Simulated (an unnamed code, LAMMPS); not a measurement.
# Liquid 1,4-dioxane at 320 K (126 atoms) in motion, part 2 of 2

How do the atoms of liquid 1,4-dioxane at 320 K (126 atoms) move, and what local order do they keep?

unnamed code; Kohn-Sham DFT, PBE+D4, PAW (set soft_2), plane waves.

The cell: 36 C, 18 O and 72 H. The network of contacts between molecules at the start is that of the classical potential that made the cell. The density was typed from a rule of thumb and may lie off the real one at this temperature. Sampling is at Γ alone, for a cell whose shortest periodic width is 11 Å.

So far. Step 3 (Single point at the start): The r.m.s. force component of 0.95 eV/Å and the pressure of 1.4 GPa set the starting point.

## 4. Dynamics at 320 K

A Langevin thermostat couples each atom to a heat bath, at the price of damped dynamics. The time step is 0.5 fs, short enough for the stretching of bonds to hydrogen.

The input, input.yaml:

```yaml
crystal:
  lattice:
    - [10.85309, 0.0, 0.0]
    - [0.0, 10.85309, 0.0]
    - [0.0, 0.0, 10.85309]
  atoms:
    [... the 126 atom lines of step 3 ...]
kpoints:
  mp_grid: { grid: [1, 1, 1] }
hamiltonian:
  xc: pbe
  dispersion: d4
scf:
  occupations: { method: fixed }
output:
  forces: true
  stress: true
md:
  timestep: 0.5
  n_steps: 532
  ensemble: nvt_langevin
  temperature: 320
  initial_velocities: maxwell_boltzmann
  seed: 2156
```

Command:

```
> dft run input.yaml --threads 4 --pin off --max-ram 8192MiB --backend cpu --events-out ev --progress --plain --runs-dir out
```

Numbers of over 12 decimals in the logs are rounded to 6 here.

What it wrote:

```text
Warning: md: disabling space-group detection — thermal motion breaks the input geometry's symmetry, so no spatial operation reduces the k-mesh or symmetrises the density; time reversal is kept, so that k and −k are solved as one point where they differ and the mesh holds both, and exact exchange and, on two spinor components, a DFT+U term hold to it where the run has them: [...]
Warning: output.stress: scf.convergence.dr2_threshold = 1e-7 eV (the SCF's general default) is looser than the 1.08e-8 eV advised for a printed stress (1e-10 eV for each atom of the cell: 126, of which 108 are counted). What an SCF threshold leaves in a stress goes as its square root, and in the free energy as the threshold itself, and one threshold admits the most on a small cell: [...]
Engine: dft, aarch64-unknown-linux-gnu
Pseudopotentials: kind: paw
Pseudopotential: C, paw, valence charge 4, recommended cutoff 420 eV (normal), C.paw
Pseudopotential: O, paw, valence charge 6, recommended cutoff 420 eV (normal), O.paw
Pseudopotential: H, paw, valence charge 1, recommended cutoff 420 eV (normal), H.paw
[... 5 lines on functional and potentials left out ...]
Crystal: 126 atoms, lattice volume = 1278.381 Å³
Basis set: ecut = 420 eV, 24885 PW (Γ), exchange–correlation on 150×150×150 points (8 copies of the dense FFT grid, shifted against one another)
Bands: 288, of which v1, the nominal top of the filled ones, is band 162 counted from 1 (161 counted from 0)
Symmetry: 1 space group operations
k-points: 1
[... 7 lines on functional and potentials left out ...]
Initial density: superposition of atomic densities (neutral atoms: chi_scale 0, normalization atom), corrected by the library's trained network
Initial wavefunctions: pseudopotential atomic-orbital guess
Functional: x = pbe(κ = 0.804, μ = 0.219515), c = pbe(β = 0.066725)
SCF iter   1: F=—  HF=-20384.044746 eV  |F-HF|=—  |Δ(HF+E_count)|=         —  Δρ=8.02e-3  dr2=9.77e-1  ethr=1.77e-3  ⟨swp⟩=5.0  Hψ=900  notcnv=0  defer=124
preconditioner: auto → Resta (q_TF=auto, 2.170 Å⁻¹)  ε∞=2.3  [insulator: Δε(μ)=4.556 eV  Ē_g=16.382 eV  n_scr=250 (ndim 8)  ℏωp=18.6 eV  f_vac=0.257  ε∞_Penn≈2.3]
SCF iter   2: F=—  HF=-20383.852813 eV  |F-HF|=—  |Δ(HF+E_count)|=   1.92e-1  Δρ=4.22e-3  dr2=1.54e-1  ethr=3.02e-4  ⟨swp⟩=2.0  Hψ=392  notcnv=0  defer=124
SCF iter   3: F=—  HF=-20383.854364 eV  |F-HF|=—  |Δ(HF+E_count)|=   1.55e-3  Δρ=1.70e-3  dr2=4.21e-2  ethr=4.75e-5  ⟨swp⟩=2.0  Hψ=316  notcnv=0  defer=44
automatic band count: iteration 3 solves 208 bands in place of 288: the levels show a gap, and the empty bands left out lie too high to hold charge; the band table lists the bands solved (type scf.n_extra_bands for more)
[...]
md step    29: t =    14.50 fs  T =   345.1 K  F+E_penalty+E_count = -20384.18967442 eV  E_kin = 5.620428 eV  P_inst = -0.4864 GPa  (5 SCF iters, 3 dispersion substeps)
md step    34: t =    17.00 fs  T =   329.6 K  F+E_penalty+E_count = -20384.03455557 eV  E_kin = 5.367779 eV  P_inst = -1.4052 GPa  (5 SCF iters, 3 dispersion substeps)
[...]
md step   429: t =   214.50 fs  T =   306.1 K  F+E_penalty+E_count = -20384.32134967 eV  E_kin = 4.984748 eV  P_inst = -1.0165 GPa  (5 SCF iters, 3 dispersion substeps)
md step   434: t =   217.00 fs  T =   305.9 K  F+E_penalty+E_count = -20384.36022912 eV  E_kin = 4.982820 eV  P_inst = -0.7629 GPa  (5 SCF iters, 3 dispersion substeps)
md step   439: t =   219.50 fs  T =   291.1 K  F+E_penalty+E_count = -20384.32977938 eV  E_kin = 4.741261 eV  P_inst = -0.7980 GPa  (5 SCF iters, 3 dispersion substeps)
md step   440: t =   220.00 fs  T =   300.5 K  F+E_penalty+E_count = -20384.44964422 eV  E_kin = 4.894699 eV  P_inst = -0.7687 GPa  (8 SCF iters, 3 dispersion substeps)
[...]
Step cancelled. What follows is not a result of the run: it is the report of the last solve that finished, which converged after 8 SCF iterations.
Free energy (F): -20384.449644 eV
Harris-Foulkes:  -20384.449644 eV  (|F-HF|=6.92e-9)
Internal energy: -20384.449644 eV  (E = F + TS)
E sigma→0 (E₀):  -20384.449644 eV
Fermi energy:    -0.469792 eV
--- Per-component energies (eV) ---
  E_band       = -2575.740821
  E_kinetic    = 7412.154594
  E_local      = -25109.876664  (includes V_loc(G=0)·N_el)
  E_nonlocal   = 1953.942978
  E_hartree    = 9378.250403
  E_xc         = -3692.317268
  E_vxc        = -4653.340601  (∫ρ·V_xc dr)
  E_paw        = -6459.880711  (= ΣΔE_a)
  E_vpaw       = -935.067526  (= ΣTr[D̂ρ^β])
  E_aug_tail   = -0.054050  (compensation charges beyond the density's cutoff)
  E_ewald      = -3861.200929
  E_disp       = -5.467998  (pairwise vdW)
  E_smearing   = -0.000000  (= −TS)
  E_closure    = -0.000000  (closes the sum)
  Σ components = -20384.449644   (vs F -20384.449644, Δ=0.00e0)
--- Forces (eV/Å), atoms counted from 1 ---
  atom   1  C     -0.74366153     2.72948655     0.45517814
  atom   2  C     -0.78018361    -0.04184584     0.24756232
  atom   3  O      0.26293371    -1.50513509     0.93643872
  atom   4  C      2.43946732    -0.13896021     1.73863809
  atom   5  C     -2.93626339    -0.44371179    -2.81491401
  atom   6  O      1.19211776    -0.01404902     0.62229627
  atom   7  H      0.01498907    -1.11135805    -0.85372185
  atom   8  H     -0.03681207    -0.15358489    -0.21067562
[...]
atom  13  H      0.29105227     0.56220192     0.71274474
  atom  14  H      1.27483694     0.01339199     0.13145145
[...]
atom 125  H      0.27080124    -0.08545862    -0.12348104
  atom 126  H     -0.06147558     0.63684756     0.38373264
  max |Σ_I F_I| component: 1.61e-4 eV/Å
--- Stress (GPa, compression-positive) ---
       -0.898802       0.615825      -0.202606
        0.615825      -1.942450      -0.808359
       -0.202607      -0.808358      -0.691662
  P = ⅓ Tr σ = -1.1776 GPa (-11.776 kbar)
End of that report.
Error: SIGTERM received: cancelled by the caller after 1 completed SCF iterations
```

Wall time 56 min (4 threads of Arm Neoverse V1, shared host); peak memory 1.3 GiB.

The run stopped at its limit before the end that the input asks for; the steps made so far are sound.

Rows from the run:

```csv
time (fs),T (K),potential (meV/atom)
0.0,317,0.0
14.5,345,-2.6
29.5,373,-6.5
44.0,352,-7.3
58.5,336,-6.3
73.5,318,-5.2
88.0,328,-7.1
102.5,304,-2.3
117.5,357,-9.2
132.0,334,-4.8
146.5,361,-10.8
161.5,355,-6.6
176.0,344,-3.7
190.5,337,-5.7
205.5,335,-7.1
220.0,301,-4.7
```

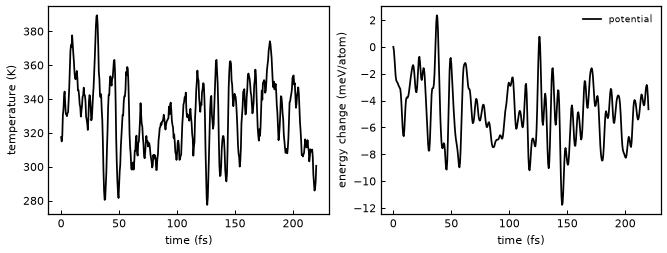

Temperature and energies against time.

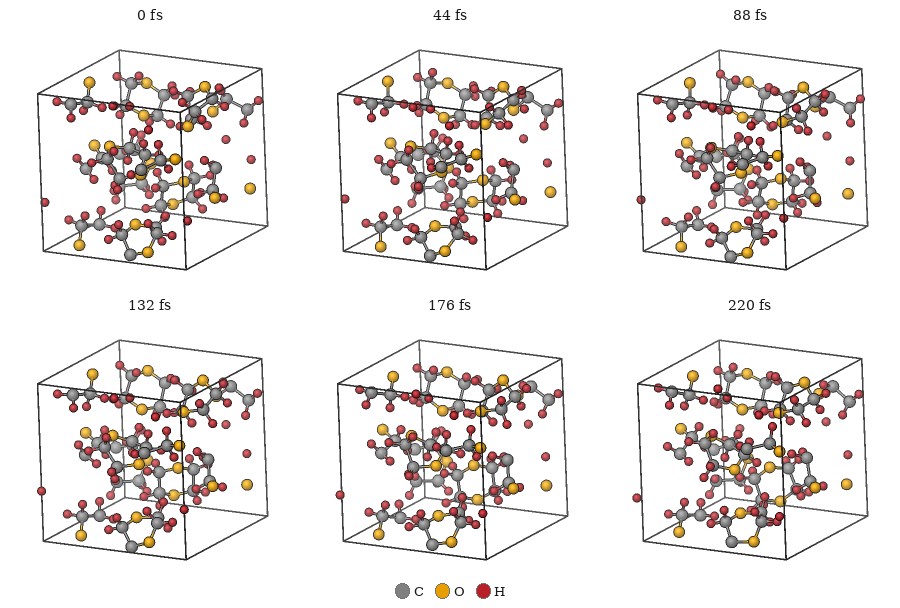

6 frames of the run. Bonds to atoms that aren't drawn are left out.

Mean square displacement from the first frame to the last: C 0.36 Å², O 0.43 Å², H 0.69 Å².

The mean square displacement by time lag:

```csv
time lag (fs),C (Å²),H (Å²),O (Å²)
0.5,1.7e-5,2.0e-4,1.4e-5
5.0,0.00158,0.0158,0.00134
14.0,0.00835,0.0511,0.00841
18.5,0.0115,0.0564,0.0128
27.5,0.0176,0.0682,0.0223
32.0,0.0216,0.0847,0.0280
37.0,0.0271,0.104,0.0351
46.0,0.0382,0.118,0.0490
50.5,0.0439,0.129,0.0562
59.5,0.0551,0.156,0.0708
64.0,0.0608,0.168,0.0783
73.5,0.0741,0.186,0.0947
78.0,0.0814,0.198,0.103
82.5,0.0891,0.213,0.111
91.5,0.105,0.238,0.129
96.0,0.113,0.251,0.139
105.0,0.130,0.277,0.159
110.0,0.139,0.291,0.170
```

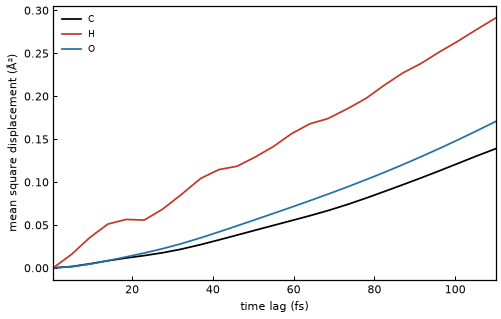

Mean square displacement against time lag.

The drift taken off is the plain mean over atoms, not the centre of mass, so with hydrogen in the cell the heavy atoms' values at short lags are too large.

Over the second half of 220 fs the temperature averages 330 K with swings of 20 K r.m.s. From first frame to last H has the largest mean square displacement, 0.69 Å² at the end; the farthest move is 1.71 Å. The run spans 0.22 ps, too short for its means to be equilibrium values.

## 5. Structure statistics late in the run

The g(r) is a mean over the second half; what follows it is taken at the last frame.

Bonds before and after, by the cutoffs listed below:

```csv
pair,bonds before,bonds after,mean before (Å),mean after (Å),spread before (Å),spread after (Å)
H-C,72,72,1.094,1.109,0.032,0.033
C-C,18,18,1.520,1.535,0.034,0.038
C-O,36,36,1.435,1.439,0.032,0.040
```

Density 1.03 g/cm³, 10.15 Å³ an atom.

Mean of 14 frames. g(r), total and by pair (bins of 0.2 Å):

```csv
r (Å),total,H-H,H-C,H-O,C-C,C-O,O-O
1.00,1.69,0.00,5.15,0.00,0.00,0.00,0.00
1.20,2.09,0.00,6.39,0.00,0.00,0.00,0.00
1.40,1.19,0.00,0.00,0.00,1.53,13.06,0.00
1.60,0.48,0.18,0.00,0.00,4.53,0.60,0.00
1.80,0.66,1.99,0.00,0.03,0.00,0.00,0.00
2.00,1.00,0.21,0.50,4.69,0.00,0.00,0.00
2.20,1.28,0.40,2.45,2.00,0.21,0.01,0.00
2.40,1.04,1.37,0.11,0.33,2.26,3.90,0.00
2.60,0.97,1.51,0.47,1.17,0.85,0.80,0.16
2.80,0.87,0.83,0.73,1.46,1.03,0.00,1.99
3.00,0.75,0.91,0.88,0.82,0.05,0.04,1.28
3.20,0.80,0.78,1.27,0.64,0.00,0.28,0.09
3.40,0.95,0.83,0.98,1.77,0.12,0.67,0.02
3.60,0.88,1.09,0.96,0.67,0.42,0.72,0.30
3.80,1.00,1.06,1.25,0.70,0.72,0.74,0.70
4.00,0.91,1.23,0.85,0.69,0.66,0.57,0.82
4.20,0.89,1.02,0.86,0.74,0.87,0.83,0.65
4.40,0.93,0.96,0.93,0.81,1.10,0.77,1.30
4.60,1.00,0.96,1.04,0.94,1.33,0.65,1.42
4.80,1.06,1.12,1.02,0.93,1.09,1.03,1.29
5.00,1.02,1.00,0.98,0.98,1.30,1.05,1.39
5.20,1.02,1.00,1.01,1.01,1.10,1.02,1.47
```

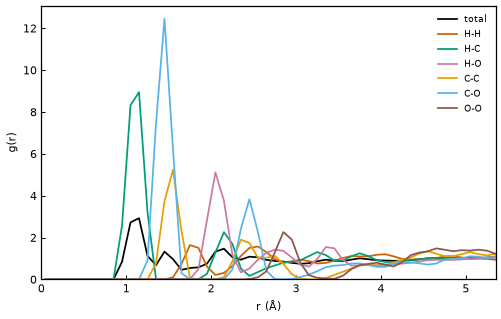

Pair distribution functions, lightly smoothed.

Bonds by pair of elements; cutoffs follow the first minimum of g(r), held within bounds set by covalent radii, and pairs that aren't listed don't count as bonded:

```csv
pair A-B,cutoff (Å),bonds,mean length (Å),spread (Å),shortest (Å),B about A,A about B
H-C,1.34,72,1.11,0.033,1.04,1,2
C-C,1.85,18,1.53,0.038,1.47,1,1
C-O,1.73,36,1.44,0.04,1.36,1,2
```

How many atoms have how many bonded neighbours:

```csv
element,mean,1,2,4
C,4,0,0,36
H,1,72,0,0
O,2,0,18,0
```

Bond angles, per cent of each kind in bins of 5°:

```csv
angle (°),H-C-O,C-C-H,H-C-H,C-C-O,C-O-C
95–100,2.8,0.0,11.1,0.0,0.0
100–105,29.2,11.1,5.6,2.8,0.0
105–110,36.1,37.5,41.7,25.0,16.7
110–115,25.0,38.9,36.1,58.3,50.0
115–120,6.9,11.1,5.6,11.1,33.3
120–125,0.0,1.4,0.0,2.8,0.0
```

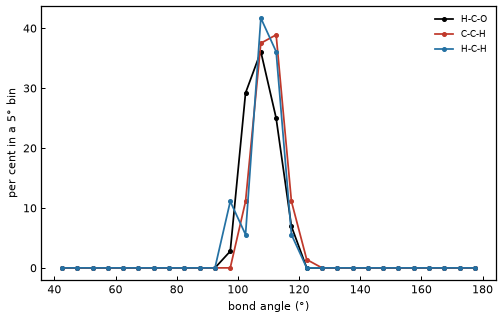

Distributions of the most common bond angles.

Bond angles (no mean is given where the spread exceeds 20°):

```csv
angle,count,mean (°),spread (°)
H-C-O,72,108,4.4
C-C-H,72,110,4
H-C-H,36,108,4.7
C-C-O,36,112,3.5
C-O-C,18,113,3.1
```

Rings of the network by King's shortest-path rule, up to 12 atoms, one path for each pair of neighbours; H, halogens, alkali and alkaline-earth atoms are left out, and the last column divides by all other atoms, bonded or not:

```csv
ring size (atoms),rings,per network atom
6,9,0.167
```

For some of the pairs, g(r) has its first main peak near 1.8 Å (H-H), 1.1 Å (H-C), 2.1 Å (H-O), 1.5 Å (C-C), 1.4 Å (C-O) and 2.9 Å (O-O). With the cutoffs above, all C atoms have 4, all H atoms have 1 and all O atoms have 2 bonded neighbours. The H-C-O angle averages 108° with a spread of 4°. All rings counted have 6 atoms.

## 6. Results

```json
{"mean temperature, second half": "330.4 K", "temperature swing, second half": "20.35 K", "mean pressure, second half": "-0.0914 GPa", "wall time of the 2 DFT runs": "56 min"}
```

What this shows: Over the second half of 220 fs the temperature averages 330 K with swings of 20 K r.m.s. The run spans 0.22 ps, too short for its means to be equilibrium values. With the cutoffs above, all C atoms have 4, all H atoms have 1 and all O atoms have 2 bonded neighbours.

**Limits.** The force components of 0.95 eV/Å r.m.s. hold both thermal displacement and the mismatch between the potential that made the cell and DFT, above all in bond lengths inside molecules. The network of contacts between molecules at the start is that of the classical potential that made the cell; DFT moved the atoms only locally, and no bond changed. The pressure of a single frame lacks the kinetic term.

[Logs are printed without paths, hosts, clocks, repeated set-up lines and the standing remarks that a program may print on its own settings, such as how far it seeks lower states.]

[Hosts, paths, dates, database ids (printed as entryN), source tags and the programs' standing remarks are cut or masked in the printed files.]
